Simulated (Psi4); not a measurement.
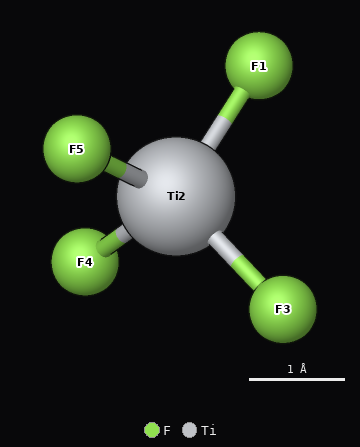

The structure (ball-and-stick view, seen at a tilt; atoms are numbered from 1 in the order of the input). Sticks mark near contacts. Bond lengths as drawn: F–Ti 1.74 Å.

## Polarizability calculation of TiF₄

The run: polarizability calculation of TiF₄, SMILES [F][Ti]([F])([F])[F]. Method and program: B3LYP/def2-TZVP, RKS (Psi4 1.11).

The geometry comes from this level: PBE0-D4/def2-TZVP.

The input (input.in)
```
memory 1600 MB

molecule {
  F      0.33079656    -1.42993686     2.94137761
  Ti    -0.00001890     0.00007559     0.00003779
  F     -2.36240332     2.28097502     0.15027102
  F     -0.80816027    -2.26908864    -2.23683102
  F      2.83976704     1.41801269    -0.85485541
  units bohr
  symmetry c1
}

set {
  puream               true
  scf_type             df
  dft_radial_points    35
  dft_spherical_points 110
}

e, wfn = properties('b3lyp/def2-TZVP', properties=['dipole_polarizabilities'], return_wfn=True)
```

Hardware: 1 thread of Intel Xeon @ 2.50GHz (Skylake/Cascade Lake), 16 GiB of memory available, shared host.

Launched with:
```bash
psi4 -i input.in -o input.out -n 1
```

What the program printed
```
Psi4 1.11 release

   => Loading Basis Set <=

    Name: DEF2-TZVP
    Role: ORBITAL
    Keyword: BASIS

         ---------------------------------------------------------
                                   SCF
                              RKS Reference
                        1 Threads,   1525 MiB Core
         ---------------------------------------------------------

  ==> Geometry <==

    Molecular point group: c1
    Full point group: C1

    Geometry (in Bohr), charge = 0, multiplicity = 1:

       Center              X                  Y                   Z               Mass
    ------------   -----------------  -----------------  -----------------  -----------------
         F            0.330803870108    -1.429960310047     2.941368784767    18.998403162730
         TI          -0.000011589892     0.000052139953     0.000028964767    47.947941980000
         F           -2.362396009892     2.280951569953     0.150262194767    18.998403162730
         F           -0.808152959892    -2.269112090047    -2.236839845233    18.998403162730
         F            2.839774350108     1.417989239953    -0.854864235233    18.998403162730

  Running in c1 symmetry.

  Rotational constants: A =      0.10997  B =      0.10996  C =      0.10996 [cm^-1]
  Rotational constants: A =   3296.91328  B =   3296.57863  C =   3296.41101 [MHz]
  Nuclear repulsion =  331.469148622665500

  Charge       = 0
  Multiplicity = 1
  Electrons    = 58
  Nalpha       = 29
  Nbeta        = 29

  ==> Algorithm <==

  SCF Algorithm Type is DF.
  DIIS enabled.
  MOM disabled.
  Fractional occupation disabled.
  Guess Type is SAD.
  Energy threshold   = 1.00e-06
  Density threshold  = 1.00e-06
  Integral threshold = 1.00e-12

  ==> Primary Basis <==

  Basis Set: DEF2-TZVP
    Blend: DEF2-TZVP
    Number of shells: 59
    Number of basis functions: 169
    Number of Cartesian functions: 196
    Spherical Harmonics?: true
    Max angular momentum: 3

  ==> DFT Potential <==

   => LibXC <=

    Version 7.1.2

   => Composite Functional: B3LYP <=

    B3LYP Hyb-GGA Exchange-Correlation Functional

    Deriv               =              1
    GGA                 =           TRUE
    Meta                =          FALSE

    Exchange Hybrid     =           TRUE
    MP2 Hybrid          =          FALSE

   => Exchange Functionals <=

    0.0800   Slater exchange
    0.7200         Becke 88

   => Exact (HF) Exchange <=

    0.2000               HF

   => Correlation Functionals <=

    0.1900   Vosko, Wilk & Nusair (VWN5_RPA)
    0.8100   Lee, Yang & Parr

   => LibXC Density Thresholds  <==

    XC_HYB_GGA_XC_B3LYP:  1.00E-15

   => Molecular Quadrature <=

    Radial Scheme          =       TREUTLER
    Pruning Scheme         =           NONE
    Nuclear Scheme         =       TREUTLER

    Blocking Scheme        =         OCTREE
    BS radius alpha        =              1
    Pruning alpha          =              1
    Radial Points          =             35
    Spherical Points       =            110
    Total Points           =          18959
    Total Blocks           =            195
    Max Points             =            254
    Max Functions          =            163
    Weights Tolerance      =       1.00E-15

   => Loading Basis Set <=

    Name: (DEF2-TZVP AUX)
    Role: JKFIT
    Keyword: DF_BASIS_SCF

  ==> Integral Setup <==

  DFHelper Memory: AOs need 0.125 GiB; user supplied 1.052 GiB.
  SCF_SUBTYPE=INCORE selected. In-core MEM_DF algorithm will be used.
  Using in-core AOs.

  ==> MemDFJK: Density-Fitted J/K Matrices <==

    J tasked:                   Yes
    K tasked:                   Yes
    wK tasked:                   No
    Memory [MiB]:              1077
    Algorithm:                 Core
    Schwarz Cutoff:           1E-12
    Mask sparsity (%):       6.1693
    Fitting Condition:        1E-10

   => Auxiliary Basis Set <=

  Basis Set: (DEF2-TZVP AUX)
    Blend: DEF2-UNIVERSAL-JKFIT
    Number of shells: 158
    Number of basis functions: 572
    Number of Cartesian functions: 749
    Spherical Harmonics?: true
    Max angular momentum: 6

  Cached 100.0% of DFT collocation blocks in 0.065 [GiB].

  Minimum eigenvalue in the overlap matrix is 5.5919609114E-03.
  Reciprocal condition number of the overlap matrix is 1.2648764804E-03.
    Using symmetric orthogonalization.

  ==> Pre-Iterations <==

  SCF Guess: Superposition of Atomic Densities via on-the-fly atomic UHF (no occupation information).

   -------------------------
    Irrep   Nso     Nmo
   -------------------------
     A        169     169
   -------------------------
    Total     169     169
   -------------------------

  ==> Iterations <==

                           Total Energy        Delta E     RMS |[F,P]|

   @DF-RKS iter SAD: -1248.23367829330391   -1.24823e+03   0.00000e+00
   @DF-RKS iter   1: -1249.01076418038633   -7.77086e-01   6.05805e-03 DIIS/ADIIS
   @DF-RKS iter   2: -1242.95061484966391    6.06015e+00   2.98113e-02 DIIS/ADIIS
   @DF-RKS iter   3: -1249.17885704212995   -6.22824e+00   4.50241e-03 DIIS/ADIIS
   @DF-RKS iter   4: -1249.32656290526552   -1.47706e-01   8.10362e-04 DIIS/ADIIS
   @DF-RKS iter   5: -1249.33303571535316   -6.47281e-03   1.03197e-04 DIIS/ADIIS
   @DF-RKS iter   6: -1249.33313015312319   -9.44378e-05   1.18454e-05 DIIS
   @DF-RKS iter   7: -1249.33313139851271   -1.24539e-06   2.33579e-06 DIIS
   @DF-RKS iter   8: -1249.33313143399232   -3.54796e-08   1.31859e-06 DIIS
   @DF-RKS iter   9: -1249.33313145049260   -1.65003e-08   7.16310e-08 DIIS
  Energy and wave function converged.

  ==> Post-Iterations <==

   Electrons on quadrature grid:
      Ntotal   =   58.0004146089 ; deviation = 4.146e-04

    Orbital Energies [Eh]
    ---------------------

    Doubly Occupied:

       1A   -179.000059     2A    -24.714321     3A    -24.714300
       4A    -24.713828     5A    -24.713673     6A    -20.045857
       7A    -16.756709     8A    -16.756705     9A    -16.756701
      10A     -2.508756    11A     -1.629925    12A     -1.629912
      13A     -1.629892    14A     -1.197051    15A     -1.181190
      16A     -1.181107    17A     -1.181032    18A     -0.509947
      19A     -0.509834    20A     -0.509608    21A     -0.498166
      22A     -0.498095    23A     -0.487448    24A     -0.466633
      25A     -0.466372    26A     -0.466253    27A     -0.449772
      28A     -0.449721    29A     -0.449671

    Virtual:

      30A     -0.128337    31A     -0.128263    32A     -0.083404
      33A     -0.083342    34A     -0.083274    35A     -0.022636
      36A      0.108501    37A      0.108525    38A      0.108568
      39A      0.115600    40A      0.115616    41A      0.145929
      42A      0.145944    43A      0.146177    44A      0.157190
      45A      0.445674    46A      0.445692    47A      0.445750
      48A      0.534874    49A      0.535080    50A      0.557809
      51A      0.578265    52A      0.578337    53A      0.578388
      54A      0.606743    55A      0.606942    56A      0.607007
      57A      0.703919    58A      0.704577    59A      0.704751
      60A      0.750774    61A      0.751032    62A      0.928790
      63A      0.929619    64A      0.930780    65A      0.985609
      66A      1.178404    67A      1.178654    68A      1.179009
      69A      1.293891    70A      1.293915    71A      1.294062
      72A      1.356526    73A      1.573408    74A      1.573489
      75A      1.573538    76A      1.765140    77A      1.765885
      78A      1.783655    79A      1.836726    80A      1.836766
      81A      1.836784    82A      1.897369    83A      1.897964
      84A      1.898538    85A      1.992543    86A      1.993387
      87A      2.044469    88A      2.044972    89A      2.045313
      90A      2.315585    91A      2.316170    92A      2.316491
      93A      2.425709    94A      2.425862    95A      2.426041
      96A      2.427886    97A      2.428409    98A      2.718581
      99A      2.719849   100A      2.721018   101A      2.745609
     102A      3.220858   103A      3.221995   104A      3.222161
     105A      3.241254   106A      3.241714   107A      3.242578
     108A      3.270845   109A      3.272145   110A      3.615621
     111A      3.728041   112A      3.728976   113A      3.729023
     114A      4.064480   115A      4.251096   116A      4.253427
     117A      4.258477   118A      6.784410   119A      6.786815
     120A      6.790283   121A      6.793637   122A      6.804405
     123A      6.808202   124A      6.812399   125A      6.814878
     126A      6.818274   127A      6.821651   128A      6.823614
     129A      6.826153   130A      6.827057   131A      6.828123
     132A      6.830143   133A      6.833802   134A      6.836876
     135A      6.845535   136A      6.847467   137A      6.876640
     138A      6.882420   139A      6.925327   140A      6.929298
     141A      6.931428   142A      6.988664   143A      7.004528
     144A      7.010382   145A      7.021672   146A      8.193928
     147A      8.194801   148A      8.195937   149A      8.203500
     150A      8.205135   151A      8.271407   152A      8.271875
     153A      8.272637   154A      8.381085   155A      8.383184
     156A      8.384820   157A      8.392322   158A      8.394873
     159A      8.396957   160A      8.498164   161A      8.501836
     162A      8.642472   163A      8.828032   164A      8.829046
     165A      8.832322   166A     56.796569   167A     56.848177
     168A     56.848358   169A     56.848637

    Final Occupation by Irrep:
              A
    DOCC [    29 ]
    NA   [    29 ]
    NB   [    29 ]

  @DF-RKS Final Energy: -1249.33313145049260

   => Energetics <=

    Nuclear Repulsion Energy =            331.4691486226655002
    One-Electron Energy =               -2381.1849800692098142
    Two-Electron Energy =                 868.1497802547805804
    DFT Exchange-Correlation Energy =     -67.7670802587289387
    Empirical Dispersion Energy =           0.0000000000000000
    VV10 Nonlocal Energy =                  0.0000000000000000
    Total Energy =                      -1249.3331314504926013

Computation Completed

Properties will be evaluated at   0.000000,   0.000000,   0.000000 [a0]

Properties computed using the B3LYP density matrix

 Multipole Moments:

 ------------------------------------------------------------------------------------
     Multipole            Electronic (a.u.)      Nuclear  (a.u.)        Total (a.u.)
 ------------------------------------------------------------------------------------

 L = 1.  Multiply by 2.5417464519 to convert [e a0] to [Debye]
 Dipole X            :         -0.0001525            0.0000083           -0.0001442
 Dipole Y            :          0.0006661           -0.0000372            0.0006289
 Dipole Z            :          0.0004032           -0.0000207            0.0003825
 Magnitude           :                                                    0.0007501

 ------------------------------------------------------------------------------------

         ---------------------------------------------------------
                       CPSCF Linear Response Solver
         ---------------------------------------------------------

   ==> Requested Responses <==

    Dipole polarizabilities

   ==> Coupled-Perturbed RKS Solver <==

    Maxiter             =         100
    Convergence         =   1.000E-06
    Number of equations =           3
   -----------------------------------------------------
     Iter   Residual RMS      Max RMS  Remain  Time [s]
   -----------------------------------------------------
    Guess      3.034e+00    3.035e+00       3         0
        1      1.581e+00    1.581e+00       3         1
        2      3.568e-01    3.569e-01       3         2
        3      7.992e-02    7.994e-02       3         2
        4      1.526e-02    1.527e-02       3         3
        5      1.574e-03    1.756e-03       3         4
        6      7.201e-04    9.934e-04       3         5
        7      1.400e-04    1.483e-04       3         5
        8      7.878e-05    8.498e-05       3         6
        9      1.126e-05    1.179e-05       3         7
       10      2.870e-06    3.757e-06       3         7
       11      5.113e-07    9.333e-07       0         8
   -----------------------------------------------------

    Solver has converged.

   ==> Response Properties <==

    => Dipole polarizabilities <=

              X          Y          Z
    ----- ---------- ---------- ----------
      X     29.90006   -0.00202    0.00058
      Y     -0.00202   29.89289    0.00249
      Z      0.00058    0.00249   29.90030

	total time  =         12 seconds =       0.20 minutes

    Psi4 run time: 0:00:12.30
```

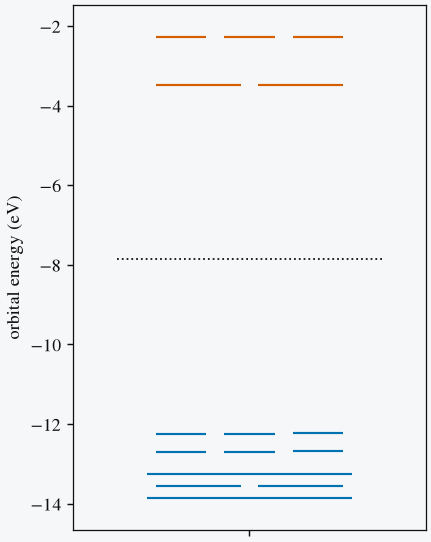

Orbital energies near the frontier; the dotted line parts filled from empty levels, and levels within 0.02 eV of each other stand side by side. Highest filled −12.24 eV, lowest empty −3.49 eV, 8.75 eV apart.

Summary

| quantity | value |
| --- | --- |
| outcome | converged |
| total energy | −1249.333131 hartree |
| basis functions | 169 |
| HOMO | −12.24 eV |
| LUMO | −3.49 eV |
| dipole moment | 0.00 D |
| wall time | 14 s |
| peak memory | 0.42 GiB |
